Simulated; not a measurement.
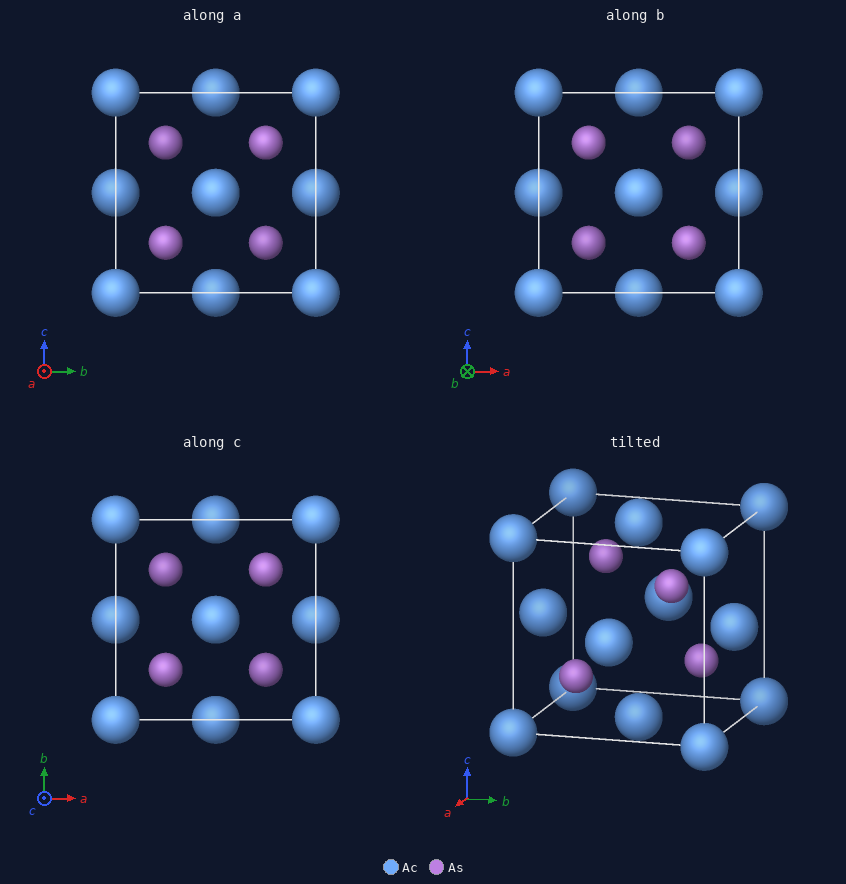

View along the a axis, along the b axis, along the c axis and slightly off an axis, drawn as a spheres-only model. The outline marks the conventional unit cell.

Lattice parameters: a = 7.052 Å, b = 7.052 Å, c = 7.052 Å, α = 90.00°, β = 90.00°, γ = 90.00°.

Q: Convert the drawing into a table of Wyckoff sites.

A: Space group F-43m (No. 216).
| atom | site | x | y | z |
| --- | --- | --- | --- | --- |
| Ac | 4a | 0.0000 | 0.0000 | 0.0000 |
| As | 4d | 0.2500 | 0.2500 | 0.7500 |

The structure was taken from a structure type filled with these elements by a generator (whether the compound takes this form wasn't checked). Earlier steps of the study may have refined or changed the cell and positions. It was the input of a calculation with the program.

The PBE single point behind this (2 atoms in its input) took 3.1 s of wall time on 4 threads of Arm Neoverse N1, with a peak memory of 0.52 GiB. The host was shared, so the time is rough. The program was a development build.
